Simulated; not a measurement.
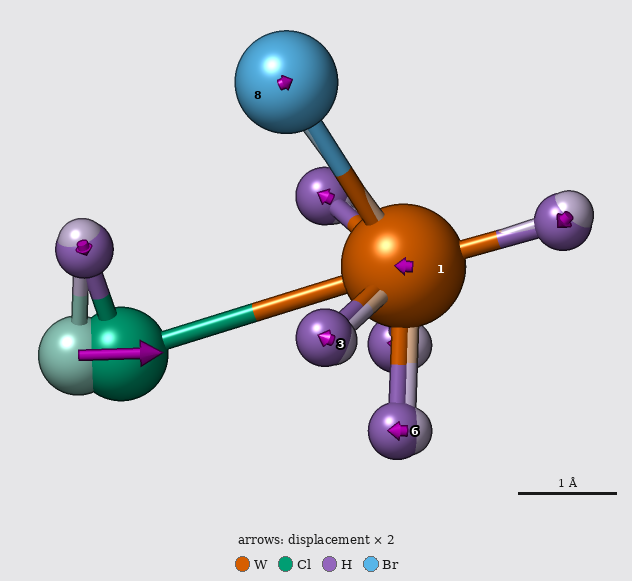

A relaxation of WH₆BrCl. The starting structure is drawn faded, the final one solid; purple arrows show the displacements, 2 times their true length. The two geometries are superimposed by the best rigid fit.

A ball-and-stick model, seen at a tilt.

The run was meant to prepare an end point of a later path (reaction) calculation, from a guessed geometry; whether the relaxed structure still is that end point isn't judged here.

These are results of RKS PBE0-D4/def2-SVP, not measurements. Settings: no spin polarisation; force threshold 0.03 eV/Å; at most 50 steps.

Q: Atoms of which element are displaced furthest, and by how much?

A: Chlorine: up to 0.44 Å, against 0.11 Å for hydrogen.

Q: What did the optimiser do to the structure, and how much energy did it gain?

A: The largest move after the best rigid fit is that of the Cl atom, 0.44 Å. By element the largest moves are Cl 0.44 Å, H 0.11 Å, W 0.10 Å, Br 0.08 Å. Among the contacts that change: Cl–W 3.584 → 3.070 Å, Br–W 2.547 → 2.485 Å, Cl–H 1.333 → 1.293 Å, H–W 1.711 → 1.717 Å. Among the angles between lasting bonds that change: H–W–H 109.7° → 107.3°, H–W–Br 134.5° → 136.6°. After 6 accepted moves (8 points after the start) the energy has fallen by 0.116 eV. The largest force component goes from 0.75 to 0.0031 eV/Å. The line search rejected the trial steps at points 3, 7 of the run, counted from 0. Cost: 43 s on 2 threads of AMD EPYC 7R43 64-Core Processor (Zen 3), on a shared host, peak memory 0.31 GiB.

Limits of the set-up: the start holds two separate molecules, 2.7 Å apart at their closest, whose relative position is a soft coordinate.
